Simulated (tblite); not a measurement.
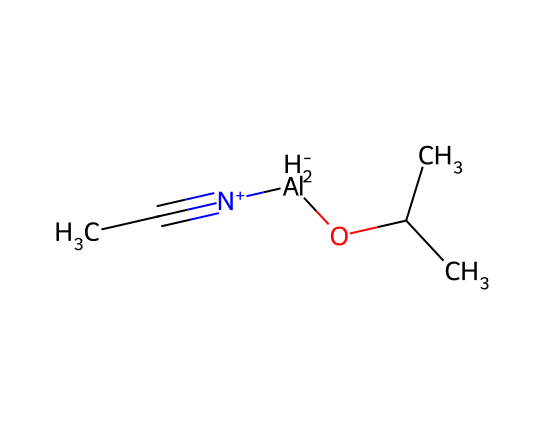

The picture comes from a calculation with tblite.

2D structure.

> Write the SMILES.

CC#[N+][AlH2-][O]C(C)C

> What is the molecular formula?

C5H12AlNO.

> An optimisation with GFN2-xTB gave a structure of which point group?

C1. Other conformers may differ.

Timing: the GFN2-xTB harmonic vibrations run behind this (20 atoms in its input) took 1.2 s (wall time) on one thread of Arm Neoverse N1, with a peak memory of 0.18 GiB. The host was shared with other jobs, which can slow a run.
